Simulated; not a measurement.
# Layer-resolved density of states of tetragonal SnO monolayer

The density of states of tetragonal SnO monolayer, projected onto the atoms of each layer (RPBE-D3(BJ), 12 × 12 k-points in the plane). Symbols along the top name the layers, the dashed line is the valence edge. The brightest or darkest 1 % of values share one colour.

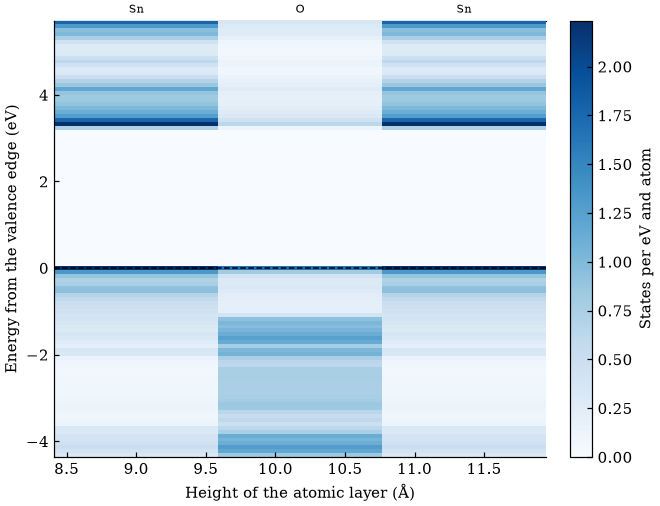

On this mesh of k-points the gap is 3.20 eV, and no layer has states in it. In the top 1 eV of the valence band the Sn layers at 9.0 and 11.4 Å have the most states per atom (0.89 per eV), in the lowest 1 eV of the conduction band the Sn layers at 9.0 and 11.4 Å (1.19). Only some of the empty bands were computed, so the map stops below the last of them and may lack states near its top. Spin–orbit coupling is left out. Whether such a sheet can be made isn't tested here.

Cost of the run (SCF, bands and DOS, RPBE-D3(BJ), SnO, 4 atoms, k-mesh 12×12×1, cutoff 420 eV): 62 s of wall time on 2 threads of Arm Neoverse N1, shared host.
